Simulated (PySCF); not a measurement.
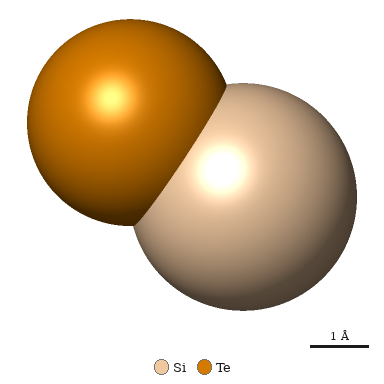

A diatomic species, drawn at its MN15/3-21G bond length. Charge 0, singlet. Program: PySCF 2.14.0; non-relativistic.

Give the equilibrium distance, the harmonic wavenumber and the dissociation energy to ground-configuration atoms with CCSD(T)/3-21G; CCSD/3-21G; HF/3-21G; MN15/3-21G; MP2/3-21G; PBE/3-21G; PBE0/3-21G; TPSS/3-21G; revPBE/3-21G.

The species is SiTe.

```csv
level,r_e (Å),ω_e (cm⁻¹),D_e (eV)
CCSD(T)/3-21G,2.424,390,3.33
CCSD/3-21G,2.400,417,3.12
HF/3-21G,2.351,462,1.30
MN15/3-21G,2.343,452,3.90
MP2/3-21G,2.412,411,3.27
PBE/3-21G,2.392,419,4.36
PBE0/3-21G,2.364,443,3.86
TPSS/3-21G,2.388,422,4.16
revPBE/3-21G,2.400,415,4.11
```

The run warned: large T1 diagnostic.
